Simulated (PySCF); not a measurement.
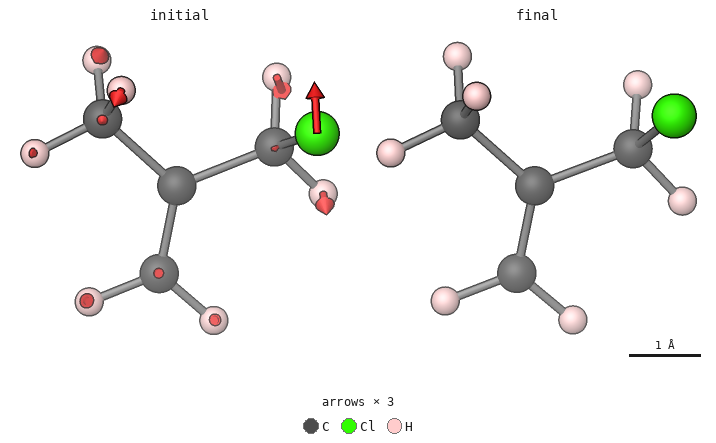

The structure of C4H7Cl before (left) and after (right) a relaxation, at one scale. The red arrows give the displacements, 3 times their true length.

Style: ball-and-stick. Shown at a tilt.

The start comes from GFN2-xTB.

Method: PBE0-D3(BJ)/def2-SVP geometry optimisation, gas phase (PySCF 2.14.0, density-fitted response routines). 

Question: What changed between the two?

Answer: Over 6 geometry steps the energy falls by 0.046 eV. The largest force component goes from 0.76 to 0.018 eV/Å. The forces were under the threshold at step 2 (counted from 0), but the run went on from there. The largest move after the best rigid fit is that of the Cl atom, 0.25 Å. Largest moves by element: Cl 0.25 Å, H 0.20 Å, C 0.05 Å. Among the contacts that change: C–H 1.077 → 1.094 Å, C–C 1.324 → 1.338 Å, C–H 1.090 → 1.103 Å. Among the angles between lasting bonds that change: C–C–Cl 109.8° → 112.1°. The run took of the order of 21 core-seconds on a shared host.
